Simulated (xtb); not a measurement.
SnAsH₄F (charge −1): frequency calculation (part 1 of 2)

SnAsH₄F, charge −1, multiplicity 2, computed with GFN1-xTB, GBSA solvent methanol (xtb 6.7.1).

The geometry was optimised with GFN1-xTB/GBSA(methanol).

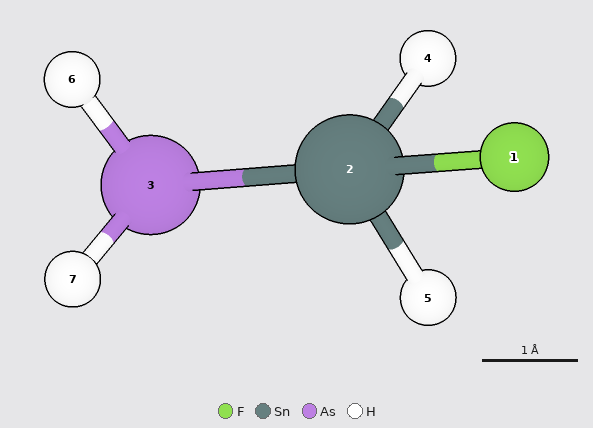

Fig. 1: The structure as given in the input (ball-and-stick view, seen at a tilt; atoms are numbered from 1 in the order of the input). Sticks mark near contacts.

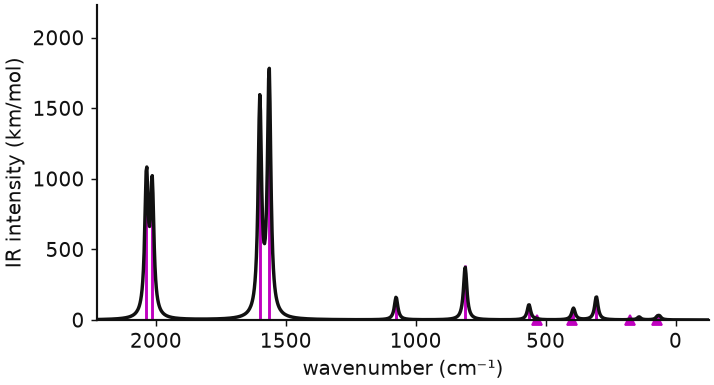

Fig. 2: Harmonic infrared spectrum, unscaled: sticks (degenerate modes added up, dark ones marked on the axis) with a Lorentzian envelope of 16 cm⁻¹ full width, scaled to the tallest stick. 15 modes from 61 to 2036 cm⁻¹, none imaginary. The strongest line is at 1564 cm⁻¹ (1783 km/mol). All modes, in cm⁻¹ (km/mol): 61 (22), 69 (19.4), 140 (22), 174 (3.2), 305 (171), 393 (84), 399 (2.4), 534 (3.5), 564 (112), 810 (386), 1075 (166), 1564 (1783), 1600 (1566), 2014 (940), 2036 (1020).

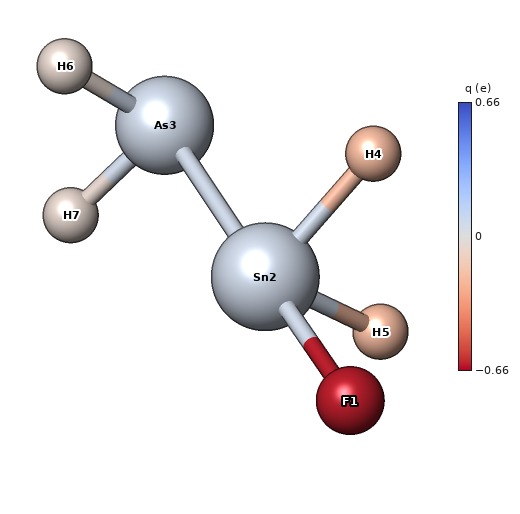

Fig. 3: Mulliken charges, as the colour of each atom (ball-and-stick view, seen at a tilt; atoms are numbered from 1 in the order of the input). By element: F −0.63, Sn +0.06, As +0.06 and H −0.20 to −0.05 e.

The input that produced these results follows, with the program's output.

**The input (mol.xyz)**
```
7

F     -2.99712600     0.01023200    -0.88552400
Sn    -0.87834700     0.00078000    -0.20020200
As     1.71261700    -0.00998100     0.60350900
H     -0.54170500    -1.37927700    -1.32144100
H     -0.45883300     1.13728100    -1.54468600
H      1.57976200    -0.96465900     1.74488100
H      1.64483100     1.13752400     1.55766500
```

Run as:
```bash
xtb mol.xyz --hess --gfn 1 -c -1 --uhf 1 --gbsa methanol reference > mol.out 2> xtb.err
```

**What the program printed**
```
* xtb version 6.7.1
   ID    Z sym.   atoms
    1    9 F      1
    2   50 Sn     2
    3   33 As     3
    4    1 H      4-7

           -------------------------------------------------
          |                Calculation Setup                |
           -------------------------------------------------

          program call               : xtb mol.xyz --hess --gfn 1 -c -1 --uhf 1 --gbsa methanol reference
          coordinate file            : mol.xyz
          omp threads                :                     1

           -------------------------------------------------
          |                 G F N 1 - x T B                 |
           -------------------------------------------------

      * Hamiltonian:
        H0-scaling (s, p, d)           1.850000    2.250000    2.000000
        zeta-weighting                 0.000000
      * Dispersion:
        s8                             2.400000
        a1                             0.630000
        a2                             5.000000
        s9                             0.000000
      * Repulsion:
        kExp                           1.500000
        rExp                           1.000000
      * Coulomb:
        alpha                          2.000000
        third order                    atomic
        anisotropic                    false
      * Halogen bond correction:
        rad-scale                      1.300000
        damping                        0.440000

      * Solvation model:               GBSA
        Solvent                        methanol
        Parameter file                 internal GFN1-xTB/GBSA
        Dielectric constant                3.3600E+01
        Reference state                gsolv=reference [X=1]
        Free energy shift                  2.8830E-03 Eh       1.8091E+00 kcal/mol
        Temperature                        2.9815E+02 K
        Density                            7.9200E-01 kg/L
        Solvent mass                       3.2040E+01 g/mol
        Interaction kernel             Still
        Born radius scaling (c1)           1.6509E+00
        Born radii integrator          GBOBC
        Born offset                        7.8003E-02 a0       1.4740E-01 AA
        H-bond correction              true
        Ion screening                  false
        Surface tension                    1.0000E-05 Eh       1.5569E+01 dyn/cm
        Grid points                               230 per atom

          ...................................................
          :                      SETUP                      :
          :.................................................:
          :  # basis functions                  32          :
          :  # atomic orbitals                  30          :
          :  # shells                           16          :
          :  # electrons                        21          :
          :  # halogen bonds                     0          :
          :  max. iterations                   250          :
          :  Hamiltonian                  GFN1-xTB          :
          :  restarted?                      false          :
          :  GBSA solvation                   true          :
          :  PC potential                    false          :
          :  electronic temp.          300.0000000     K    :
          :  accuracy                    1.0000000          :
          :  -> integral cutoff          0.2500000E+02      :
          :  -> integral neglect         0.1000000E-07      :
          :  -> SCF convergence          0.1000000E-05 Eh   :
          :  -> wf. convergence          0.2000000E-04 e    :
          :  Broyden damping             0.4000000          :
          :  net charge                         -1          :
          :  unpaired electrons                  1          :
          ...................................................

 iter      E             dE          RMSdq      gap      omega  full diag
   1    -11.6434534 -0.116435E+02  0.642E+00    1.52       0.0  T
   2    -11.4625546  0.180899E+00  0.957E+00    1.55       1.0  T
   3    -12.4664601 -0.100391E+01  0.180E+00    3.89       1.0  T
   4    -12.4883425 -0.218824E-01  0.125E+00    3.87       1.0  T
   5    -12.5081729 -0.198304E-01  0.313E-01    3.92       1.0  T
   6    -12.5092154 -0.104244E-02  0.113E-01    3.93       1.0  T
   7    -12.5094668 -0.251441E-03  0.146E-02    3.94       2.6  T
   8    -12.5094656  0.122575E-05  0.122E-02    3.94       3.1  T
   9    -12.5094676 -0.200202E-05  0.467E-03    3.94       8.1  T
  10    -12.5094678 -0.214265E-06  0.154E-03    3.94      24.5  T
  11    -12.5094678 -0.448073E-07  0.353E-04    3.94     107.0  T
  12    -12.5094679 -0.242089E-08  0.538E-05    3.94     702.1  T
  13    -12.5094679 -0.226077E-10  0.133E-06    3.94   28378.3  T

   *** convergence criteria satisfied after 13 iterations ***

         #    Occupation            Energy/Eh            Energy/eV
      -------------------------------------------------------------
         1        2.0000           -0.8471445             -23.0520
       ...           ...                  ...                  ...
         5        2.0000           -0.4301591             -11.7052
         6        2.0000           -0.4188657             -11.3979
         7        2.0000           -0.4167815             -11.3412
         8        2.0000           -0.4143022             -11.2737
         9        2.0000           -0.3945822             -10.7371
        10        2.0000           -0.3781318             -10.2895
        11        1.0000           -0.3142072              -8.5500 (HOMO)
        12                         -0.1694678              -4.6115 (LUMO)
        13                         -0.1365971              -3.7170
        14                         -0.0951366              -2.5888
        15                         -0.0629140              -1.7120
        16                         -0.0603621              -1.6425
       ...                                ...                  ...
        30                          1.0445876              28.4247
      -------------------------------------------------------------
                  HL-Gap            0.1447394 Eh            3.9386 eV
             Fermi-level           -0.2940035 Eh           -8.0002 eV

 SCC (total)                   0 d,  0 h,  0 min,  0.005 sec
 SCC setup                      ...        0 min,  0.000 sec (  3.402%)
 Dispersion                     ...        0 min,  0.000 sec (  0.497%)
 classical contributions        ...        0 min,  0.000 sec (  0.281%)
 integral evaluation            ...        0 min,  0.001 sec ( 24.214%)
 iterations                     ...        0 min,  0.002 sec ( 32.823%)
 molecular gradient             ...        0 min,  0.002 sec ( 37.225%)
 printout                       ...        0 min,  0.000 sec (  1.433%)

         :::::::::::::::::::::::::::::::::::::::::::::::::::::
         ::                     SUMMARY                     ::
         :::::::::::::::::::::::::::::::::::::::::::::::::::::
         :: total energy             -12.496174055937 Eh    ::
         :: total w/o Gsasa/hb       -12.492010753953 Eh    ::
         :: gradient norm              0.000024943404 Eh/a0 ::
         :: HOMO-LUMO gap              3.938560828037 eV    ::
         ::.................................................::
         :: SCC energy               -12.509467851971 Eh    ::
         :: -> electrostatic           0.189138158944 Eh    ::
         :: -> Gsolv                  -0.106820171290 Eh    ::
         ::    -> Gelec               -0.102656869305 Eh    ::
         ::    -> Gsasa               -0.005880887037 Eh    ::
         ::    -> Ghb                 -0.001165395063 Eh    ::
         ::    -> Gshift               0.002882980116 Eh    ::
         :: repulsion energy           0.015186224625 Eh    ::
         :: dispersion energy         -0.001892428591 Eh    ::
         :: halogen bond corr.         0.000000000000 Eh    ::
         :: add. restraining           0.000000000000 Eh    ::
         :: total charge              -1.000000000000 e     ::
         :::::::::::::::::::::::::::::::::::::::::::::::::::::

           -------------------------------------------------
          |                Numerical Hessian                |
           -------------------------------------------------
step length          :   0.00500
SCC accuracy         :   0.30000
Hessian scale factor :   1.00000
frozen atoms in %    :   0.00000    0
RMS gradient         :   0.00002
estimated CPU  time      0.00 min

writing file <hessian>.

 projected vibrational frequencies (cm⁻¹)
eigval :       -0.00    -0.00     0.00     0.00     0.00     0.00
eigval :       61.39    69.34   140.23   173.69   304.73   392.66
eigval :      398.73   534.10   564.11   809.58  1075.45  1564.15
eigval :     1599.96  2014.29  2036.17
           -------------------------------------------------
          |                Property Printout                |
           -------------------------------------------------
```

Time and hardware: the xtb run behind this (7 atoms in its input) took 0.18 s (wall time) on one thread of Intel Xeon 6975P-C (Granite Rapids). The host was shared, so the time is rough.
